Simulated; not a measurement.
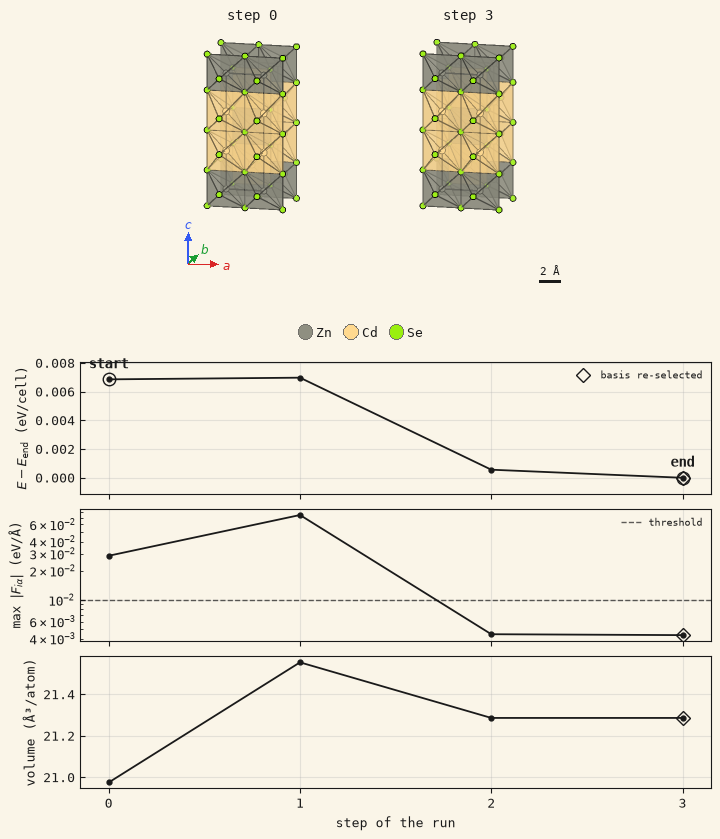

First and last geometry of a relaxation of a crystal of ZnCd2Se3 (built on the NaPr2Se3-71 type type), with the history of the run. The picture is a polyhedral view of the conventional cell (2 times the calculation's cell), seen slightly off an axis. Lengths and directions refer to the drawn axes.

Level of theory: DFT, r2SCAN+rVV10, plane waves, PAW. Settings: plane-wave cutoff 500 eV; k-point mesh 8 × 8 × 8; occupations fermi dirac; smearing width 0.03 eV; no spin polarisation; cell and atoms relaxed; force threshold 0.01 eV/Å; at most 120 steps.

**What do the curves and the structures tell?**

It converged. The largest moves relative to the cell, 0.009 Å, are those of Cd atoms. By element the largest moves are Cd 0.009 Å, Se 0.003 Å. Zn stays in place. The volume changes by +1.5 %, with a 3.866 → 3.893 Å (+0.7 %), b 5.536 → 5.567 Å (+0.6 %), c 11.759 → 11.785 Å (+0.2 %). Near-neighbour distances that change, for instance: Cd–Se 2.832 → 2.850 Å, Se–Zn 2.768 → 2.784 Å, Cd–Se 2.773 → 2.788 Å, Se–Zn 2.655 → 2.670 Å. The space group stays Immm (No. 71). Over 2 accepted moves (3 points after the start) the energy falls by 6.9 meV per cell of the calculation. Largest force component: 0.029 eV/Å at the start, 0.0043 eV/Å at the end. The pressure goes from 1.11 to −0.02 GPa. At 1 point the geometry stayed and the basis and grid were re-selected for the new cell (energy shift of 0.6 meV per cell of the calculation at most each time). The run took 3.3 min on 2 threads of Arm Neoverse V2 (shared host), peak memory 1.3 GiB.

```tsv
step	E − E(0), meV/atom	largest force component, eV/Å	pressure, GPa	volume, Å³/atom	note
0	0.00	0.0285	1.11	20.976	
1	0.02	0.0751	-0.95	21.555	
2	-1.05	0.0044	-0.03	21.287	
3	-1.14	0.0043	-0.02	21.287	same geometry, new basis
```
